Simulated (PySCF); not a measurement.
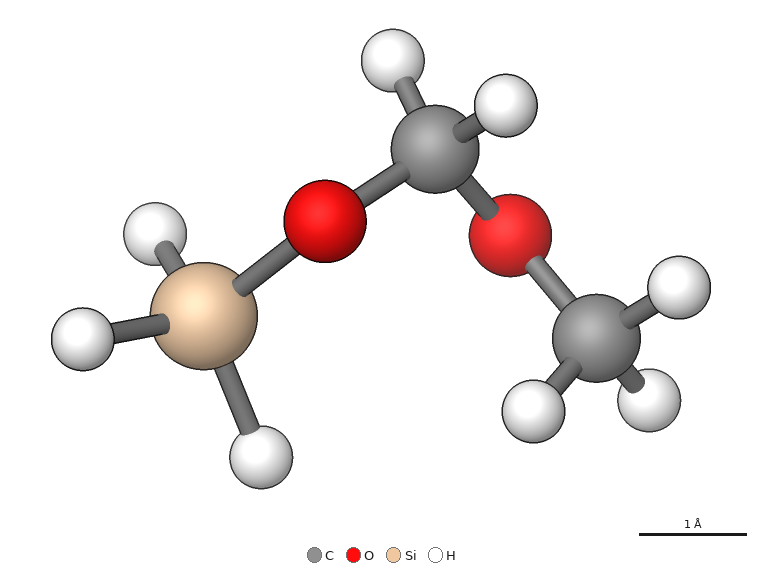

The picture shows a molecular structure as a ball-and-stick model. Every bond is drawn as one stick, whatever its order.

Describe the molecule.

The molecule is C2H8O2Si. Its SMILES string is `COCO[SiH3]`. It has no ring. Among its groups: ether, Si–H bond, Si–O bond. This geometry has C1 symmetry. Coordination: 2 C tetrahedral; 2 O bent; 1 Si tetrahedral.

The parts below concern this one geometry. Atoms keep their numbers from picture to picture. Computed geometry: PBE0-D3(BJ)/def2-SVP optimisation. No frequency run is at hand to confirm it as a minimum.

Excitation

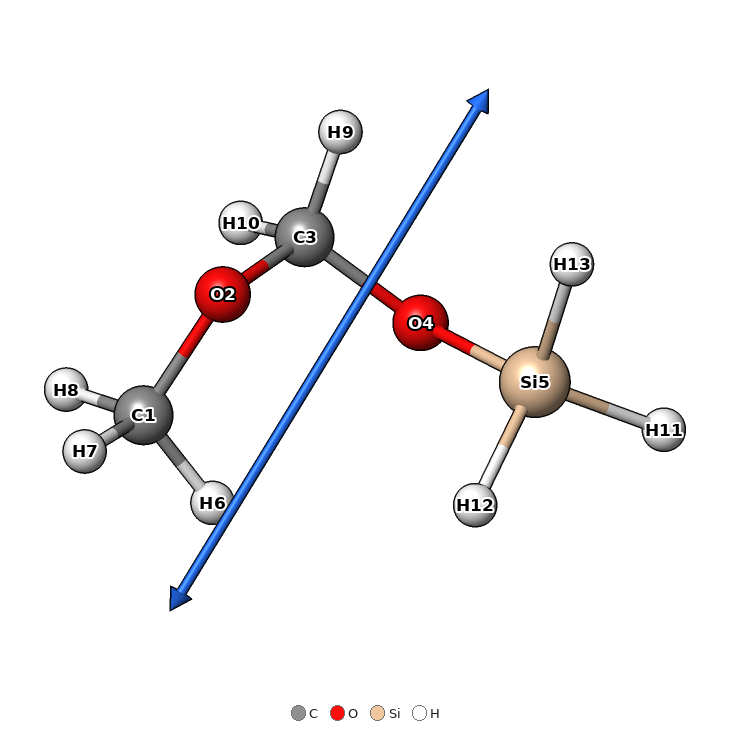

The double arrow shows the direction of the transition dipole to excited singlet state 4 (its length means nothing). No frequency run is at hand to confirm it as a minimum. Method: TDDFT CAM-B3LYP/def2-SVPD, vertical, gas phase, core orbitals frozen in the response (PySCF 2.14.0).

How is the transition polarised?

Answer. Nearly parallel to the C1–O2 bond.

Where does the transition lie, and how strong is it?

Answer. 8.35 eV (149 nm), oscillator strength 0.053, mainly HOMO−1 → LUMO+1 (weight 0.53); transition dipole 1.29 D.

Charges

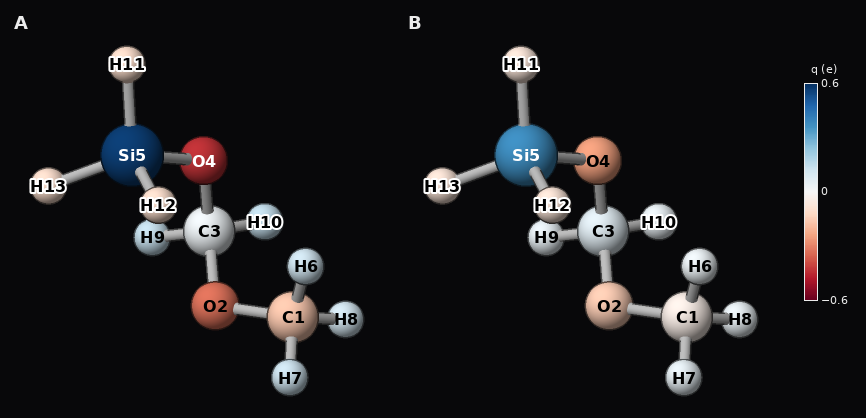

Atomic charges of one calculation by 2 schemes, on one colour scale. No frequency run is at hand to confirm it as a minimum. Level of theory: PBE0/pcSseg-1 in dichloromethane (IEF-PCM) (PySCF 2.14.0).

The schemes are ESP-fitted, Hirshfeld. Which panel shows which?

Answer. A ESP-fitted, B Hirshfeld.

List the charges (e), one line for each set of equivalent atoms.

```
atom  ESP-fitted  Hirshfeld
  C1       −0.16      −0.04
  O2       −0.33      −0.15
  C3        0.03       0.07
  O4       −0.43      −0.25
 Si5        0.56       0.37
  H6        0.12       0.04
  H7        0.13       0.05
  H8        0.11       0.04
  H9        0.14       0.05
 H10        0.14       0.05
 H11       −0.11      −0.07
 H12       −0.10      −0.08
 H13       −0.10      −0.08
```

NMR shielding

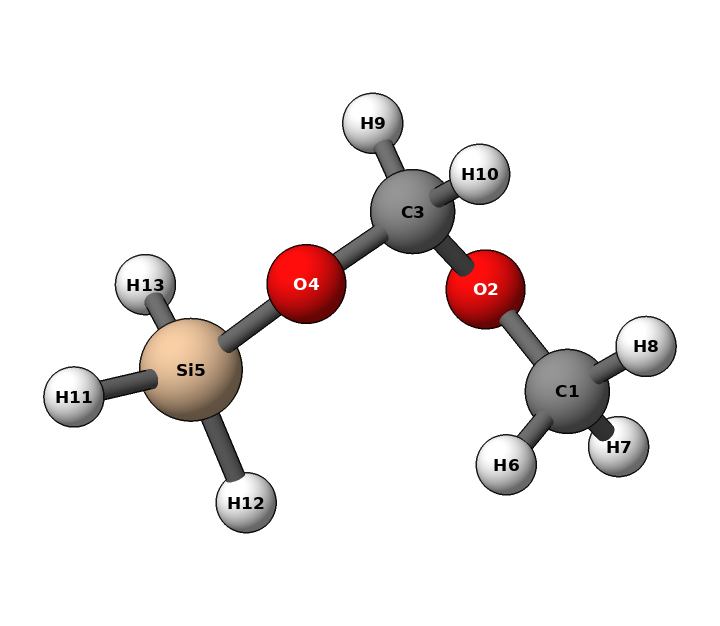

No frequency run is at hand to confirm it as a minimum. Properties computed with GIAO PBE0/pcSseg-1 NMR shielding, non-relativistic, IEF-PCM dichloromethane (PySCF 2.14.0). Principal shieldings σ11 ≤ σ22 ≤ σ33, span Ω = σ33 − σ11, skew κ = 3(σiso − σ22)/Ω.

Give the shielding tensors of the Si atoms.

```
atom    σ11    σ22    σ33   σiso      Ω     κ
 Si5  337.8  348.3  464.6  383.6  126.7  0.83
```

Shieldings and span in ppm.

Wall-clock times with 13 atoms in the input: PBE0/pcSseg-1 NMR shielding, 16 s; TDDFT CAM-B3LYP/def2-SVPD, 29 s; PBE0-D3(BJ)/def2-SVP geometry optimisation, 2.4 min. They ran on one thread of Intel Xeon Platinum 8259CL. The times give a sense of scale, and aren't a controlled comparison. The hosts were shared with other jobs.
